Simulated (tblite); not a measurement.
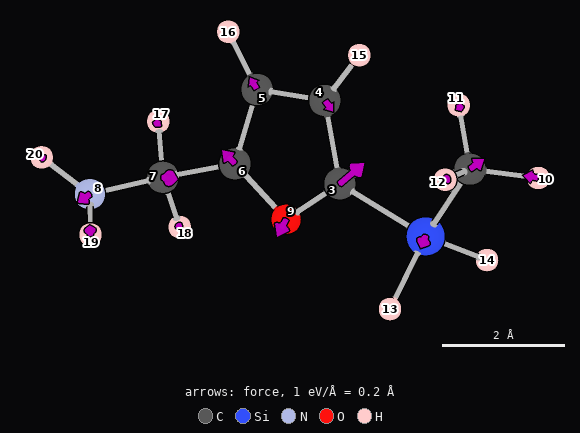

Starting geometry of C$_{6}$H$_{11}$NOSi with the computed forces as purple arrows. Style: ball-and-stick. Shown at a tilt.

Theory: tblite 0.8.0, GFN2-xTB geometry optimisation, gas phase. 

Question: What follows when this structure is relaxed?

Answer: It isn't relaxed: the largest force vector, on a C atom, is 3.48 eV/Å. The final displacements have little in common with the starting forces (cosine between the two patterns 0.19). The largest move after the best rigid fit is that of an H atom, 0.75 Å. Largest moves by element: H 0.75 Å, C 0.19 Å, O 0.16 Å, N 0.11 Å, Si 0.10 Å. Some distances before and after: C–O 1.294 → 1.357 Å, C–N 1.403 → 1.459 Å, C–H 1.137 → 1.085 Å, C–Si 1.849 → 1.896 Å. Bond angles that change, for instance: H–N–H 119.5° → 107.6°, Si–C–C 123.8° → 133.9°, C–N–H 119.9° → 110.0°. Among other motions, torsion angles change about C–Si by about 40°. After 107 geometry steps the energy has fallen by 17.8 kcal/mol. Cost: 3.1 s on 1 thread of Intel(R) Xeon(R) Processor @ 2.50GHz, on a shared host.
